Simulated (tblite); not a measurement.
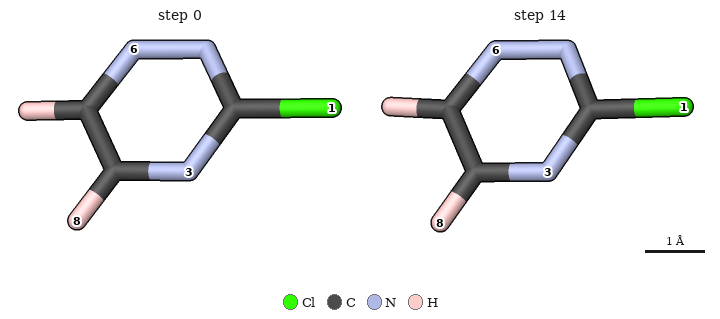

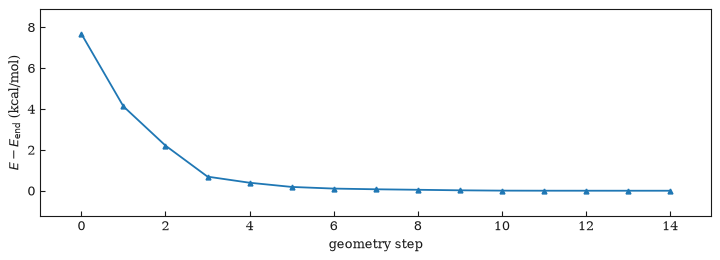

First and last geometry of a relaxation of C$_{3}$H$_{2}$ClN$_{3}$, with the history of the run. A stick model, seen at a tilt.

Computed with GFN2-xTB geometry optimisation, gas phase (tblite 0.8.0). 

What do the curves and the structures tell?

It converged. After 14 geometry steps the energy has fallen by 7.68 kcal/mol. The Cl atom moves most after the best rigid fit: 0.15 Å. Largest moves by element: Cl 0.15 Å, H 0.09 Å, C 0.06 Å, N 0.04 Å. Near-neighbour distances that change, for instance: C–Cl 1.787 → 1.697 Å, C–N 1.363 → 1.318 Å, N–N 1.327 → 1.297 Å, C–C 1.369 → 1.397 Å. Bond angles that change, for instance: N–C–N 121.5° → 125.9°, Cl–C–N 121.4° → 117.2°, N–C–H 120.0° → 116.4°. Cost: 0.11 s on 1 thread of Arm Neoverse N1, on a shared host.
